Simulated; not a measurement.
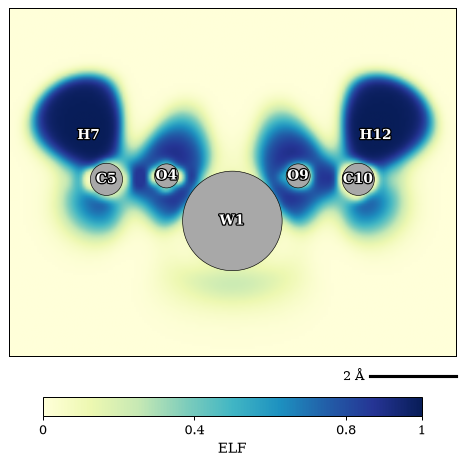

Figure. C$_{2}$H$_{6}$O$_{2}$S$_{2}$W (WS2(OMe)2). Electron localisation function on the plane of atoms O4, C5 and H7. Grey discs cover the atomic cores.

Geometry: PBE-D4/def2-SVP; core potentials replace the inner electrons of W.

The calculation used an electronic-structure code, RKS PBE0-D4/def2-TZVP.

Input file:

```
crystal:
  periodic: [false, false, false]
  atoms:
    - {symbol: W, position_ang: [0.452086, -0.005200, 0.328439]}
    - {symbol: S, position_ang: [0.492623, 0.088355, 2.486414]}
    - {symbol: S, position_ang: [2.498893, -0.123359, -0.353600]}
    - {symbol: O, position_ang: [-0.346428, 1.546211, -0.345792]}
    - {symbol: C, position_ang: [-0.254223, 2.954443, -0.312672]}
    - {symbol: H, position_ang: [-0.337761, 3.324093, 0.732007]}
    - {symbol: H, position_ang: [-1.083408, 3.378639, -0.916346]}
    - {symbol: H, position_ang: [0.715228, 3.288817, -0.740845]}
    - {symbol: O, position_ang: [-0.472625, -1.536580, -0.218553]}
    - {symbol: C, position_ang: [-0.421587, -2.946568, -0.171413]}
    - {symbol: H, position_ang: [0.533555, -3.315272, -0.603626]}
    - {symbol: H, position_ang: [-1.269109, -3.352105, -0.762195]}
    - {symbol: H, position_ang: [-0.507234, -3.301474, 0.878192]}
basis:
  gaussian: {orbitals: def2-TZVP, initial_orbitals: start.molden}
hamiltonian: {xc: pbe0, dispersion: d4}
scf: {omitted_lower_state_checks: [starts]}
output: {orbitals: {seedname: orbitals}}
```

Launched as:

```sh
dft run in.yaml --threads 4 --pin off --events-out ev --progress --plain --max-ram 8704MiB
```

Describe what can be read from this map.

Answer. The section cuts through W, O, C and H sites.
C–O (1.41 Å): the ELF peaks at about 0.85 between the atoms (a polar covalent bond).
W–O (1.87 Å): the ELF peaks at about 0.80 in the valence shell of O, 0.5 Å from its nucleus, and drops to about 0.25 between the two atoms.
C–H (1.11 Å): the ELF climbs to about 1 towards the hydrogen, as it does in any bond to H (an ordinary covalent bond to hydrogen).

Cost: the PBE0-D4/def2-TZVP single point behind this (13 atoms in its input) took 9.5 s of wall time on 4 threads of Intel Xeon Platinum 8259CL. The host was shared with other jobs. The program was a development build.
